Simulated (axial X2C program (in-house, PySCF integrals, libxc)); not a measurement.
## Relativistic diatomic calculation for RbV

RbV, single determinant with Ω = 2. Computed at this level: PBE0, two-component X2C with atomic mean-field Coulomb and Gaunt terms, Rb dyall-cv3z, V dyall-cv3z (cores contracted) (axial X2C program (in-house, PySCF integrals, libxc)).

**Input file**
```
{"zs": [37, 23], "q": 0, "bas": ["dyall-cv3z", "dyall-cv3z"], "levels": ["PBE0", "HF", "M06"], "cc": true, "r0": 3.44, "thr": -2.0, "nmax": 90, "npts": 10, "nst": 2, "ntry": 6}
```

The line is the task of a batch: nuclear charges, charge, bases, the levels to run, a first guess of the distance and further settings. This report covers PBE0 with spin-orbit coupling. The log is that of the reference distance 3.556 Å, started from orbitals converged before.

The run was one of a batch that the task file lists, launched with:
```bash
python <driver script> task.json out
```

**Log**
```
two-component X2C + atomic mean field  PBE0
basis functions 244  fitting functions 1314  grid points 5807
iter        total energy     max residual
   1      -3928.450655799     7.92e-05
   2      -3928.450655823     8.51e-05
   3      -3928.450655932     3.65e-05
   4      -3928.450655950     1.91e-05
   5      -3928.450655954     5.60e-06
converged
one-electron -5687.56407787  Coulomb 1780.75524184  exact exchange -36.08861576  xc functional -110.75677938  nuclear repulsion 126.63942815  atomic mean-field constant -1.43585293
```

**The points of the curve**

| R (Å) | E (hartree) | dipole (D; origin at the first atom, positive when the second is positive) | highest filled (eV) | lowest empty (eV) |
| --- | --- | --- | --- | --- |
| 3.343 | −3928.449857 | −4.94 | −3.24 | −1.27 |
| 3.449 | −3928.450473 | −5.05 | −3.23 | −1.29 |
| 3.556 | −3928.450656 | −5.14 | −3.22 | −1.31 |
| 3.680 | −3928.450435 | −5.25 | −3.22 | −1.33 |
| 3.805 | −3928.449845 | −5.33 | −3.21 | −1.35 |

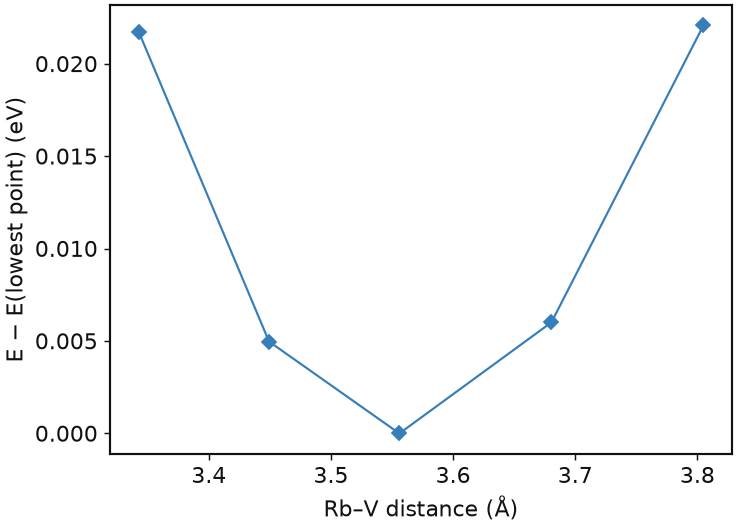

Figure 1. Energy at 5 bond lengths, for one set of occupations held fixed; the line joins the points. A polynomial of degree 3 through 5 points gives rₑ = 3.555 Å, ωₑ = 84.28 cm⁻¹ and Bₑ = 0.04189 cm⁻¹. The minimum lies 0.55 eV below Rb + V, each computed as one determinant at the same level.

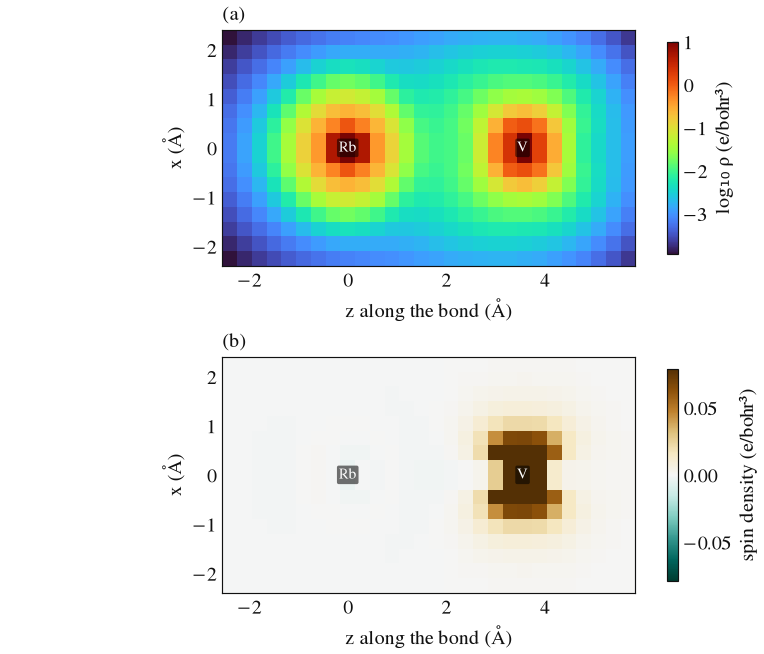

Figure 2. (a) electron density on a logarithmic scale; (b) spin density, in a plane that holds the axis, at 3.56 Å, on points 0.3 Å apart (one half computed, the other mirrored); the structure near the nuclei is finer than these points.

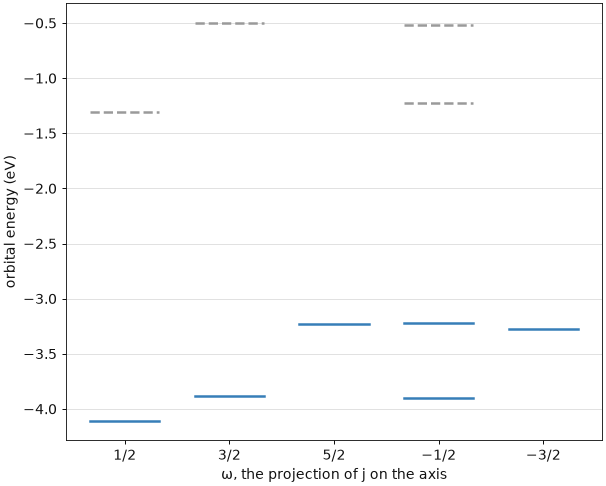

Figure 3. Orbital energies near the frontier at 3.56 Å, filled (solid) and empty (dashed). The highest filled spinor (−1/2; 52 % Rb s, 35 % V s) lies at −3.22 eV, the lowest empty one (1/2; 52 % Rb s, 28 % V p) at −1.31 eV.

**Results in brief**

```tsv
quantity	value
outcome	converged
bond length rₑ	3.555 Å
ωₑ	84.28 cm⁻¹
energy at the minimum	−3928.45066 hartree
depth below the fragments	0.55 eV
hardware	1 thread of AMD EPYC (Zen 3), 24 GiB of memory available, shared host
wall time	5.6 s
peak memory	0.99 GiB
```

**Notes**

Caveats: 5 of the 10 points asked for were kept.
